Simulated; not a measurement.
# Shell filling in a hard-walled sphere of radius 4.41 bohr*, with a point charge of +2 at the centre, N = 13 to 19

Aim: add electrons one at a time to a hard-walled sphere of radius 4.41 bohr*, with a point charge of +2 at the centre, try the lowest free levels for each, keep the configuration of least energy, and see where shells close.

Method: non-relativistic spin-polarised Kohn-Sham, r2SCAN, spherically averaged shells; computed with a radial solver, version 2.

## (1) What is given

* well: a hard-walled sphere of radius 4.41 bohr*, with a point charge of +2 at the centre
* functional: r2SCAN
* levels: named by radial order: 1s, 1p, 1d, 2s, 1f and so on
* units: effective atomic units, hartree* and bohr*
* configuration carried in: 1s2 1p6 1d(up 2, down 0) 2s2 (N = 12, energy 15.717671)

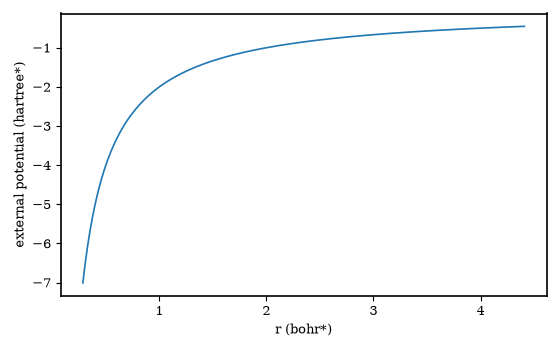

The external potential that the electrons feel; the hard wall stands at the right edge.

The runs follow, count by count.

## (2) N = 13

Next run: add 1d up. Settings:

```ini
kind = hard wall
xc = R2SCAN
radius = 4.41  # bohr
z = 2  # e
electrons = 13
background = 0  # e
configuration = 1s2 1p6 1d(up 3, down 0) 2s2
```

Command:

```console
$ python run_model.py task.json out
```

task.json names the series; the program runs every candidate in turn, and a move starts from the lowest state found so far. In the records, mag is the spin moment and err the last SCF error; their hartree and bohr are effective units.

Main fields of the result record, rounded:

```text
status: converged
energy_total [hartree]: 19.3659868
energy_kinetic [hartree]: 10.48476
energy_external [hartree]: -14.85191
energy_hartree [hartree]: 28.4184
energy_xc [hartree]: -4.685268
energy_background [hartree]: 0.0
orbitals [level, occupation, hartree, mean radius in bohr]:
  - ["1s up", 1, 3.2037, 1.71063]
  - ["1p up", 3, 3.51218, 2.95053]
  - ["1d up", 3, 3.78278, 3.08879]
  - ["2s up", 1, 3.56252, 2.18044]
  - ["1s down", 1, 3.21706, 1.55294]
  - ["1p down", 3, 3.57226, 2.9202]
  - ["2s down", 1, 3.6092, 2.31549]
r2_mean [bohr^2]: 8.051106
mag [bohr magneton]: 3
err: 2e-07
```

Next run: add 1d down. Changed: configuration = 1s2 1p6 1d(up 2, down 1) 2s2.

Result:

```text
status: converged
energy_total [hartree]: 19.4118561
energy_kinetic [hartree]: 10.48317
energy_external [hartree]: -14.84735
energy_hartree [hartree]: 28.41295
energy_xc [hartree]: -4.636917
energy_background [hartree]: 0.0
orbitals [level, occupation, hartree, mean radius in bohr]:
  - ["1s up", 1, 3.20756, 1.65567]
  - ["1p up", 3, 3.52969, 2.94287]
  - ["1d up", 2, 3.80253, 3.08579]
  - ["2s up", 1, 3.57458, 2.22974]
  - ["1s down", 1, 3.21172, 1.60457]
  - ["1p down", 3, 3.54905, 2.93305]
  - ["1d down", 1, 3.82541, 3.0816]
  - ["2s down", 1, 3.58955, 2.27365]
r2_mean [bohr^2]: 8.053619
mag [bohr magneton]: 1
err: 6.8e-07
```

Next run: add 1f up. Changed: configuration = 1s2 1p6 1d(up 2, down 0) 2s2 1f(up 1, down 0).

Result:

```text
status: converged
energy_total [hartree]: 19.7250415
energy_kinetic [hartree]: 10.87245
energy_external [hartree]: -14.83282
energy_hartree [hartree]: 28.35095
energy_xc [hartree]: -4.665542
energy_background [hartree]: 0.0
orbitals [level, occupation, hartree, mean radius in bohr]:
  - ["1s up", 1, 3.19711, 1.69031]
  - ["1p up", 3, 3.5084, 2.95287]
  - ["1d up", 2, 3.77845, 3.09012]
  - ["2s up", 1, 3.55463, 2.20192]
  - ["1f up", 1, 4.13645, 3.19093]
  - ["1s down", 1, 3.2071, 1.54067]
  - ["1p down", 3, 3.56725, 2.91405]
  - ["2s down", 1, 3.60403, 2.32179]
r2_mean [bohr^2]: 8.091335
mag [bohr magneton]: 3
err: 1.2e-07
```

Next run: move 1d up to 1d down: the same state as a run above.

| candidate | configuration | above the lowest (hartree*) |
| --- | --- | --- |
| add 1d up | 1s2 1p6 1d(up 3, down 0) 2s2 | lowest |
| add 1d down | 1s2 1p6 1d(up 2, down 1) 2s2 | 0.0459 |
| add 1f up | 1s2 1p6 1d(up 2, down 0) 2s2 1f(up 1, down 0) | 0.359 |
| move 1d up to 1d down | 1s2 1p6 1d(up 2, down 1) 2s2 | 0.0459 |

Kept: 1s2 1p6 1d(up 3, down 0) 2s2.

## (3) Electron number 14

Next run: add 1d up. Settings:

```ini
kind = hard wall
xc = R2SCAN
radius = 4.41  # bohr
z = 2  # e
electrons = 14
background = 0  # e
configuration = 1s2 1p6 1d(up 4, down 0) 2s2
```

Main fields of the result record, rounded:

```text
status: converged
energy_total [hartree]: 23.2836898
energy_kinetic [hartree]: 11.48124
energy_external [hartree]: -15.45276
energy_hartree [hartree]: 32.38255
energy_xc [hartree]: -5.127344
energy_background [hartree]: 0.0
orbitals [level, occupation, hartree, mean radius in bohr]:
  - ["1s up", 1, 3.49954, 1.80228]
  - ["1p up", 3, 3.78685, 2.97307]
  - ["1d up", 4, 4.05256, 3.10413]
  - ["2s up", 1, 3.84474, 2.10819]
  - ["1s down", 1, 3.51947, 1.58582]
  - ["1p down", 3, 3.86286, 2.93847]
  - ["2s down", 1, 3.90029, 2.29785]
r2_mean [bohr^2]: 8.268256
mag [bohr magneton]: 4
err: 2.3e-07
```

Next run: add 1d down. Changed: configuration = 1s2 1p6 1d(up 3, down 1) 2s2.

Result:

```text
status: converged
energy_total [hartree]: 23.3481769
energy_kinetic [hartree]: 11.48071
energy_external [hartree]: -15.44761
energy_hartree [hartree]: 32.37519
energy_xc [hartree]: -5.060119
energy_background [hartree]: 0.0
orbitals [level, occupation, hartree, mean radius in bohr]:
  - ["1s up", 1, 3.50407, 1.74523]
  - ["1p up", 3, 3.80297, 2.96729]
  - ["1d up", 3, 4.07019, 3.1019]
  - ["2s up", 1, 3.85444, 2.16046]
  - ["1s down", 1, 3.51356, 1.64021]
  - ["1p down", 3, 3.83947, 2.95097]
  - ["1d down", 1, 4.11278, 3.09474]
  - ["2s down", 1, 3.88078, 2.25296]
r2_mean [bohr^2]: 8.271497
mag [bohr magneton]: 2
err: 9.2e-07
```

Next run: add 1f up. Changed: configuration = 1s2 1p6 1d(up 3, down 0) 2s2 1f(up 1, down 0).

Result:

```text
status: converged
energy_total [hartree]: 23.6385527
energy_kinetic [hartree]: 11.86606
energy_external [hartree]: -15.43476
energy_hartree [hartree]: 32.31607
energy_xc [hartree]: -5.108816
energy_background [hartree]: 0.0
orbitals [level, occupation, hartree, mean radius in bohr]:
  - ["1s up", 1, 3.49335, 1.78229]
  - ["1p up", 3, 3.78329, 2.97463]
  - ["1d up", 3, 4.0487, 3.10504]
  - ["2s up", 1, 3.8373, 2.12882]
  - ["1f up", 1, 4.40255, 3.20238]
  - ["1s down", 1, 3.51014, 1.57375]
  - ["1p down", 3, 3.85801, 2.93283]
  - ["2s down", 1, 3.89519, 2.30444]
r2_mean [bohr^2]: 8.303816
mag [bohr magneton]: 4
err: 1.7e-07
```

Next run: move 1d up to 1d down: the same state as a run above.

| candidate | configuration | above the lowest (hartree*) |
| --- | --- | --- |
| add 1d up | 1s2 1p6 1d(up 4, down 0) 2s2 | lowest |
| add 1d down | 1s2 1p6 1d(up 3, down 1) 2s2 | 0.0645 |
| add 1f up | 1s2 1p6 1d(up 3, down 0) 2s2 1f(up 1, down 0) | 0.355 |
| move 1d up to 1d down | 1s2 1p6 1d(up 3, down 1) 2s2 | 0.0645 |

Lowest: 1s2 1p6 1d(up 4, down 0) 2s2.

## (4) N = 15

Next run: add 1d up. Settings:

```ini
kind = hard wall
xc = R2SCAN
radius = 4.41  # bohr
z = 2  # e
electrons = 15
background = 0  # e
configuration = 1s2 1p6 1d(up 5, down 0) 2s2
```

Main fields of the result record, rounded:

```text
status: converged
energy_total [hartree]: 27.4714136
energy_kinetic [hartree]: 12.49394
energy_external [hartree]: -16.0507
energy_hartree [hartree]: 36.6168
energy_xc [hartree]: -5.58862
energy_background [hartree]: 0.0
orbitals [level, occupation, hartree, mean radius in bohr]:
  - ["1s up", 1, 3.79272, 1.8966]
  - ["1p up", 3, 4.06135, 2.99357]
  - ["1d up", 5, 4.32276, 3.11842]
  - ["2s up", 1, 4.12791, 2.03224]
  - ["1s down", 1, 3.82036, 1.61978]
  - ["1p down", 3, 4.15232, 2.95633]
  - ["2s down", 1, 4.19031, 2.27872]
r2_mean [bohr^2]: 8.463676
mag [bohr magneton]: 5
err: 2.4e-07
```

Next run: add 1d down. Changed: configuration = 1s2 1p6 1d(up 4, down 1) 2s2.

Result:

```text
status: converged
energy_total [hartree]: 27.5527553
energy_kinetic [hartree]: 12.49435
energy_external [hartree]: -16.04537
energy_hartree [hartree]: 36.60821
energy_xc [hartree]: -5.504439
energy_background [hartree]: 0.0
orbitals [level, occupation, hartree, mean radius in bohr]:
  - ["1s up", 1, 3.79787, 1.83884]
  - ["1p up", 3, 4.07642, 2.98899]
  - ["1d up", 4, 4.33888, 3.11669]
  - ["2s up", 1, 4.13584, 2.08582]
  - ["1s down", 1, 3.814, 1.67772]
  - ["1p down", 3, 4.12871, 2.96858]
  - ["1d down", 1, 4.39905, 3.10749]
  - ["2s down", 1, 4.17096, 2.23006]
r2_mean [bohr^2]: 8.467224
mag [bohr magneton]: 3
err: 1e-06
```

Next run: add 1f up. Changed: configuration = 1s2 1p6 1d(up 4, down 0) 2s2 1f(up 1, down 0).

Result:

```text
status: converged
energy_total [hartree]: 27.822473
energy_kinetic [hartree]: 12.87599
energy_external [hartree]: -16.03362
energy_hartree [hartree]: 36.55112
energy_xc [hartree]: -5.571019
energy_background [hartree]: 0.0
orbitals [level, occupation, hartree, mean radius in bohr]:
  - ["1s up", 1, 3.78693, 1.87716]
  - ["1p up", 3, 4.05797, 2.99459]
  - ["1d up", 4, 4.31922, 3.11901]
  - ["2s up", 1, 4.12077, 2.05194]
  - ["1f up", 1, 4.66931, 3.21323]
  - ["1s down", 1, 3.8116, 1.6077]
  - ["1p down", 3, 4.14766, 2.95114]
  - ["2s down", 1, 4.18532, 2.28579]
r2_mean [bohr^2]: 8.495384
mag [bohr magneton]: 5
err: 2.1e-07
```

Next run: move 1d up to 1d down: the same state as a run above.

| candidate | configuration | above the lowest (hartree*) |
| --- | --- | --- |
| add 1d up | 1s2 1p6 1d(up 5, down 0) 2s2 | lowest |
| add 1d down | 1s2 1p6 1d(up 4, down 1) 2s2 | 0.0813 |
| add 1f up | 1s2 1p6 1d(up 4, down 0) 2s2 1f(up 1, down 0) | 0.351 |
| move 1d up to 1d down | 1s2 1p6 1d(up 4, down 1) 2s2 | 0.0813 |

Kept: 1s2 1p6 1d(up 5, down 0) 2s2.

From the same record, its empty bound levels (hartree) and its density (bohr, e/bohr³):

```text
empty: [["1f up", 4.6728], ["2p up", 5.2446], ["1g up", 5.1054], ["1d down", 4.4269], ["1f down", 4.788], ["2p down", 5.2884], ["1g down", 5.2307]]
r: [0.1164, 0.3363, 0.5563, 0.7762, 0.9962, 1.216, 1.436, 1.656, 1.876, 2.096, 2.316, 2.536, 2.756, 2.976, 3.196, 3.416, 3.636, 3.856, 4.076, 4.296]
n: [2.464, 1.058, 0.4745, 0.2233, 0.1116, 0.06191, 0.0415, 0.03609, 0.03873, 0.04566, 0.05448, 0.06316, 0.06954, 0.07155, 0.06748, 0.05677, 0.04093, 0.02348, 0.008935, 0.001026]
```

## (5) 16 electrons

Next run: add 1d down. Settings:

```ini
kind = hard wall
xc = R2SCAN
radius = 4.41  # bohr
z = 2  # e
electrons = 16
background = 0  # e
configuration = 1s2 1p6 1d(up 5, down 1) 2s2
```

Main fields of the result record, rounded:

```text
status: converged
energy_total [hartree]: 32.0263047
energy_kinetic [hartree]: 13.52446
energy_external [hartree]: -16.64056
energy_hartree [hartree]: 41.11035
energy_xc [hartree]: -5.967941
energy_background [hartree]: 0.0
orbitals [level, occupation, hartree, mean radius in bohr]:
  - ["1s up", 1, 4.08918, 1.93473]
  - ["1p up", 3, 4.34979, 3.00877]
  - ["1d up", 5, 4.60806, 3.13048]
  - ["2s up", 1, 4.41823, 2.00785]
  - ["1s down", 1, 4.113, 1.7167]
  - ["1p down", 3, 4.41686, 2.98575]
  - ["1d down", 1, 4.68432, 3.11986]
  - ["2s down", 1, 4.46018, 2.20529]
r2_mean [bohr^2]: 8.644864
mag [bohr magneton]: 4
err: 6.6e-07
```

Next run: add 1f up. Changed: configuration = 1s2 1p6 1d(up 5, down 0) 2s2 1f(up 1, down 0).

Result:

```text
status: converged
energy_total [hartree]: 32.276959
energy_kinetic [hartree]: 13.90285
energy_external [hartree]: -16.62963
energy_hartree [hartree]: 41.05466
energy_xc [hartree]: -6.050913
energy_background [hartree]: 0.0
orbitals [level, occupation, hartree, mean radius in bohr]:
  - ["1s up", 1, 4.07811, 1.97322]
  - ["1p up", 3, 4.33234, 3.01321]
  - ["1d up", 5, 4.58981, 3.13224]
  - ["2s up", 1, 4.40479, 1.97307]
  - ["1f up", 1, 4.93639, 3.22358]
  - ["1s down", 1, 4.11151, 1.64254]
  - ["1p down", 3, 4.43623, 2.96893]
  - ["2s down", 1, 4.47445, 2.26576]
r2_mean [bohr^2]: 8.669777
mag [bohr magneton]: 6
err: 9.4e-07
```

Next run: add 1f down. Changed: configuration = 1s2 1p6 1d(up 5, down 0) 2s2 1f(up 0, down 1).

Result:

```text
status: converged
energy_total [hartree]: 32.3827594
energy_kinetic [hartree]: 13.90411
energy_external [hartree]: -16.61985
energy_hartree [hartree]: 41.03908
energy_xc [hartree]: -5.940582
energy_background [hartree]: 0.0
orbitals [level, occupation, hartree, mean radius in bohr]:
  - ["1s up", 1, 4.08103, 1.90868]
  - ["1p up", 3, 4.34646, 3.0034]
  - ["1d up", 5, 4.60582, 3.12745]
  - ["2s up", 1, 4.41267, 2.02822]
  - ["1s down", 1, 4.10674, 1.6994]
  - ["1p down", 3, 4.41143, 2.99185]
  - ["2s down", 1, 4.44965, 2.22715]
  - ["1f down", 1, 5.03362, 3.21848]
r2_mean [bohr^2]: 8.675742
mag [bohr magneton]: 4
err: 9.6e-07
```

Next run: move 1d up to 1d down. Changed: configuration = 1s2 1p6 1d(up 4, down 2) 2s2.

Result:

```text
status: converged
energy_total [hartree]: 32.0826056
energy_kinetic [hartree]: 13.52525
energy_external [hartree]: -16.63789
energy_hartree [hartree]: 41.10555
energy_xc [hartree]: -5.910299
energy_background [hartree]: 0.0
orbitals [level, occupation, hartree, mean radius in bohr]:
  - ["1s up", 1, 4.09503, 1.88008]
  - ["1p up", 3, 4.3646, 3.00467]
  - ["1d up", 4, 4.62408, 3.12878]
  - ["2s up", 1, 4.42606, 2.05849]
  - ["1s down", 1, 4.10688, 1.773]
  - ["1p down", 3, 4.3973, 2.99402]
  - ["1d down", 2, 4.66119, 3.12376]
  - ["2s down", 1, 4.44618, 2.15578]
r2_mean [bohr^2]: 8.646719
mag [bohr magneton]: 2
err: 8.7e-07
```

| candidate | configuration | above the lowest (hartree*) |
| --- | --- | --- |
| add 1d down | 1s2 1p6 1d(up 5, down 1) 2s2 | lowest |
| add 1f up | 1s2 1p6 1d(up 5, down 0) 2s2 1f(up 1, down 0) | 0.251 |
| add 1f down | 1s2 1p6 1d(up 5, down 0) 2s2 1f(up 0, down 1) | 0.356 |
| move 1d up to 1d down | 1s2 1p6 1d(up 4, down 2) 2s2 | 0.0563 |

Kept: 1s2 1p6 1d(up 5, down 1) 2s2.

(Continued in part 2 of 2.)
